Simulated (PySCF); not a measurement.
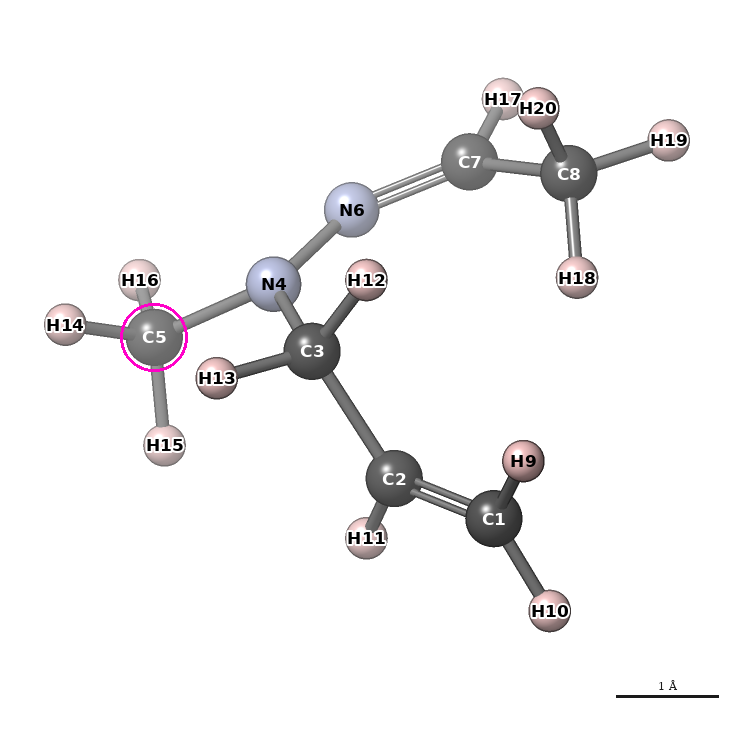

Orthographic view. Distant atoms are faded towards the background colour. The geometry was computed by an optimisation with GFN2-xTB. No frequency run is at hand to confirm it as a minimum.

Question: Which atoms are bonded to the circled atom?

Answer: The circled atom is C5; it is bonded to N4, H14, H15, H16.

Question: What is the shortest path along bonds from the circled atom to C1?

Answer: C5–N4–C3–C2–C1, 4 bonds; through space the two are 4.53 Å apart.

Question: Of C8 and H20, which is nearer the viewer?

Answer: H20; the bond to C8 points away from the viewer, so it looks shorter than its 1.09 Å.

Question: Which atom is nearest the viewer?

Answer: H9, 2.2 Å in front of the mean position.

Time and hardware: a run of the PBE0/pcSseg-1 NMR shielding calculation behind this (20 atoms in its input) took 34 s of wall time on one thread of Intel Xeon Platinum 8488C, with a peak memory of 0.87 GiB. The host was shared with other jobs.
